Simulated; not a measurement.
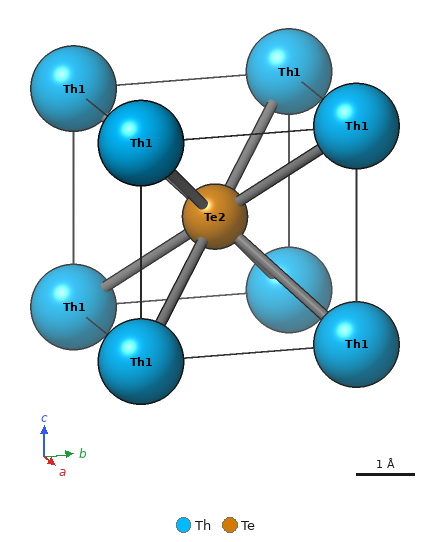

The structure (ball-and-stick view of the cell of the calculation, seen slightly off an axis; atoms are numbered from 1 in the order of the input).

## ThTe: a changed input and its effect

System: ThTe (Pm-3m, 2 atoms in the cell).
Method of run A: DFT PBE, scalar-relativistic, plane waves, PAW, no spin polarisation.

Text and figures count atoms from 1; the logs count them from 0 in places.

**Input file, run A**
```yaml
crystal:
  lattice:
    - [3.9264474627, 0.0, 0.0]
    - [0.0, 3.9264474627, 0.0]
    - [0.0, 0.0, 3.9264474627]
  atoms:
    - { symbol: Th, position: [0.0, 0.0, 0.0] }
    - { symbol: Te, position: [0.5, 0.5, 0.5] }
basis:
  ecutwfc: 420
  ecutrho_ratio: 4
kpoints:
  mp_grid: { grid: [6, 6, 6] }
hamiltonian:
  xc: pbe
scf:
  occupations: { method: gaussian, width: 0.05 }
output:
  forces: true
  stress: true
  eigenvalues: true
```

Hardware: 2 threads of an x86-64 CPU, shared host.

**Output, shortened to warnings, some set-up lines, iterations and results (run A)**
```
Basis set: ecut = 420 eV, 1213 PW (Γ), exchange–correlation on 54×54×54 points (8 copies of the dense FFT grid, shifted against one another)
Symmetry: 48 space group operations
k-points: 20 of 216
Initial density: superposition of atomic densities (neutral atoms: chi_scale 0, normalization atom), corrected by the library's trained network
[...]
SCF iter   1: F=—  HF=-20215.812275 eV  |F-HF|=—  |Δ(HF+E_count)|=         —  Δρ=6.10e-3  dr2=2.20e-2  ethr=1.77e-3  ⟨swp⟩=5.5  Hψ=1631  notcnv=0
SCF iter   2: F=—  HF=-20215.808013 eV  |F-HF|=—  |Δ(HF+E_count)|=   4.26e-3  Δρ=3.25e-3  dr2=5.87e-3  ethr=7.85e-5  ⟨swp⟩=2.5  Hψ=779  notcnv=0  defer=3
SCF iter   3: F=—  HF=-20215.807166 eV  |F-HF|=—  |Δ(HF+E_count)|=   8.47e-4  Δρ=6.19e-4  dr2=2.13e-4  ethr=2.09e-5  ⟨swp⟩=2.3  Hψ=630  notcnv=0  defer=3
SCF iter   4: F=—  HF=-20215.807143 eV  |F-HF|=—  |Δ(HF+E_count)|=   2.26e-5  Δρ=1.88e-4  dr2=1.99e-5  ethr=7.62e-7  ⟨swp⟩=2.0  Hψ=601  notcnv=0  defer=3
SCF iter   5: F=—  HF=-20215.807180 eV  |F-HF|=—  |Δ(HF+E_count)|=   3.70e-5  Δρ=3.99e-5  dr2=5.43e-7  ethr=7.12e-8  ⟨swp⟩=2.0  Hψ=431  notcnv=0  defer=3
SCF iter   6: F=-20215.807180 eV  HF=-20215.807180 eV  |F-HF|=3.15e-8  |Δ(HF+E_count)|=   1.50e-7  Δρ=7.10e-6  dr2=2.20e-8  ethr=3.57e-10  ⟨swp⟩=7.8  Hψ=1973  notcnv=0
SCF 1 converged in 6 iterations: F = -20215.807180 eV  dr2 = 2.20e-8
SCF converged after 6 iterations
Free energy (F): -20215.807180 eV
Harris-Foulkes:  -20215.807180 eV  (|F-HF|=3.15e-8)
Internal energy: -20215.807180 eV  (E = F + TS)
E sigma→0 (E₀):  -20215.807180 eV
Fermi energy:    14.347252 eV
--- Per-component energies (eV) ---
  E_band       = -210.173540
  E_kinetic    = 404.260671
  E_local      = -1441.942442  (includes V_loc(G=0)·N_el)
  E_nonlocal   = -152.671073
  E_hartree    = 844.576692
  E_xc         = -512.905296
  E_vxc        = -281.625824  (∫ρ·V_xc dr)
  E_paw        = -16711.386953  (= ΣΔE_a)
  E_vpaw       = -427.341678  (= ΣTr[D̂ρ^β])
  E_aug_tail   = -0.000195  (compensation charges beyond the density's cutoff)
  E_ewald      = -2645.738583
  E_smearing   = -0.000000  (= −TS)
  E_closure    = -0.000000  (closes the sum)
  Σ components = -20215.807180   (vs F -20215.807180, Δ=0.00e0)
--- Forces (eV/Å), atoms counted from 1 ---
  atom   1  Th    -0.00000000     0.00000000     0.00000000
  atom   2  Te     0.00000000    -0.00000000     0.00000000
  max |Σ_I F_I| component: 5.34e-29 eV/Å
--- Stress (GPa, compression-positive) ---
       -4.532702      -0.000000      -0.000000
        0.000000      -4.532702      -0.000000
       -0.000000      -0.000000      -4.532702
  P = ⅓ Tr σ = -4.5327 GPa (-45.327 kbar)
```

For run B the input was changed thus:
```diff
-    - [3.9264474627, 0.0, 0.0]
-    - [0.0, 3.9264474627, 0.0]
-    - [0.0, 0.0, 3.9264474627]
+    - [3.8864924523, 0.0, 0.0]
+    - [0.0, 3.8864924523, 0.0]
+    - [0.0, 0.0, 3.8864924523]
```

Predict how the results change.

With the same functional and potentials, run B lies 20.0 meV per atom lower. The pressure goes from −4.53 to −2.40 GPa. The volume per atom goes from 30.27 to 29.35 Å³. The cell is scaled evenly with the atoms at fixed fractional positions, so −ΔP/Δ ln V estimates the bulk modulus midway between the two volumes: about 69 GPa. The number of SCF iterations is the same. The plane waves at Γ go from 1213 to 1189.

**Output, shortened to warnings, some set-up lines, iterations and results (run B)**
```
Basis set: ecut = 420 eV, 1189 PW (Γ), exchange–correlation on 54×54×54 points (8 copies of the dense FFT grid, shifted against one another)
Symmetry: 48 space group operations
k-points: 20 of 216
Initial density: superposition of atomic densities (neutral atoms: chi_scale 0, normalization atom), corrected by the library's trained network
[...]
SCF iter   1: F=—  HF=-20215.851877 eV  |F-HF|=—  |Δ(HF+E_count)|=         —  Δρ=6.11e-3  dr2=2.05e-2  ethr=1.77e-3  ⟨swp⟩=5.5  Hψ=1635  notcnv=0
SCF iter   2: F=—  HF=-20215.847990 eV  |F-HF|=—  |Δ(HF+E_count)|=   3.89e-3  Δρ=3.30e-3  dr2=5.76e-3  ethr=7.34e-5  ⟨swp⟩=2.5  Hψ=772  notcnv=0  defer=4
SCF iter   3: F=—  HF=-20215.847137 eV  |F-HF|=—  |Δ(HF+E_count)|=   8.54e-4  Δρ=5.70e-4  dr2=1.78e-4  ethr=2.06e-5  ⟨swp⟩=2.2  Hψ=614  notcnv=0  defer=4
SCF iter   4: F=—  HF=-20215.847114 eV  |F-HF|=—  |Δ(HF+E_count)|=   2.30e-5  Δρ=1.71e-4  dr2=1.62e-5  ethr=6.35e-7  ⟨swp⟩=2.0  Hψ=605  notcnv=0  defer=4
SCF iter   5: F=—  HF=-20215.847141 eV  |F-HF|=—  |Δ(HF+E_count)|=   2.74e-5  Δρ=3.75e-5  dr2=4.52e-7  ethr=5.77e-8  ⟨swp⟩=2.0  Hψ=466  notcnv=0  defer=4
SCF iter   6: F=-20215.847141 eV  HF=-20215.847141 eV  |F-HF|=2.66e-8  |Δ(HF+E_count)|=   1.31e-7  Δρ=6.66e-6  dr2=1.88e-8  ethr=3.57e-10  ⟨swp⟩=7.8  Hψ=1953  notcnv=0
SCF 1 converged in 6 iterations: F = -20215.847141 eV  dr2 = 1.88e-8
SCF converged after 6 iterations
Free energy (F): -20215.847141 eV
Harris-Foulkes:  -20215.847141 eV  (|F-HF|=2.66e-8)
Internal energy: -20215.847141 eV  (E = F + TS)
E sigma→0 (E₀):  -20215.847141 eV
Fermi energy:    14.877664 eV
--- Per-component energies (eV) ---
  E_band       = -196.002727
  E_kinetic    = 405.675272
  E_local      = -1402.872127  (includes V_loc(G=0)·N_el)
  E_nonlocal   = -152.496517
  E_hartree    = 831.791443
  E_xc         = -513.540982
  E_vxc        = -282.491050  (∫ρ·V_xc dr)
  E_paw        = -16711.465963  (= ΣΔE_a)
  E_vpaw       = -427.395219  (= ΣTr[D̂ρ^β])
  E_aug_tail   = -0.000220  (compensation charges beyond the density's cutoff)
  E_ewald      = -2672.938048
  E_smearing   = -0.000000  (= −TS)
  E_closure    = 0.000000  (closes the sum)
  Σ components = -20215.847141   (vs F -20215.847141, Δ=0.00e0)
--- Forces (eV/Å), atoms counted from 1 ---
  atom   1  Th    -0.00000000     0.00000000    -0.00000000
  atom   2  Te     0.00000000    -0.00000000     0.00000000
  max |Σ_I F_I| component: 2.08e-29 eV/Å
--- Stress (GPa, compression-positive) ---
       -2.403571      -0.000000       0.000000
       -0.000000      -2.403571       0.000000
        0.000000       0.000000      -2.403571
  P = ⅓ Tr σ = -2.4036 GPa (-24.036 kbar)
```

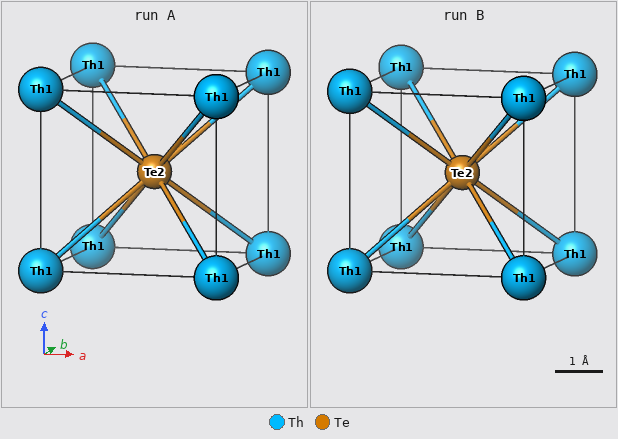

The two input geometries at one scale (ball-and-stick view of the cell of the calculation, seen slightly off an axis). The atoms keep their places relative to the cell (all moves are under 0.005 Å). The volume changes by −3.0 %, with a = b = c 3.926 → 3.886 Å (−1.0 %). Among the contacts that change: Th1–Te2 3.400 → 3.366 Å.

**The two runs side by side**

| quantity | run A | run B |
| --- | --- | --- |
| outcome | converged | converged |
| free energy per atom (eV) | −10107.9036 | −10107.9236 |
| gap on the mesh (eV) | 0.00 | 0.00 |
| pressure (GPa) | −4.53 | −2.40 |
| volume per atom (Å³) | 30.27 | 29.35 |
| largest force (eV/Å) | 0.000 | 0.000 |
| SCF iterations | 6 | 6 |
| irreducible k-points | 20 | 20 |
| plane waves at Γ | 1213 | 1189 |
| wall time (shared host) | 1.8 s | 2.4 s |

For both runs: Spin–orbit coupling is left out, which matters for Th.
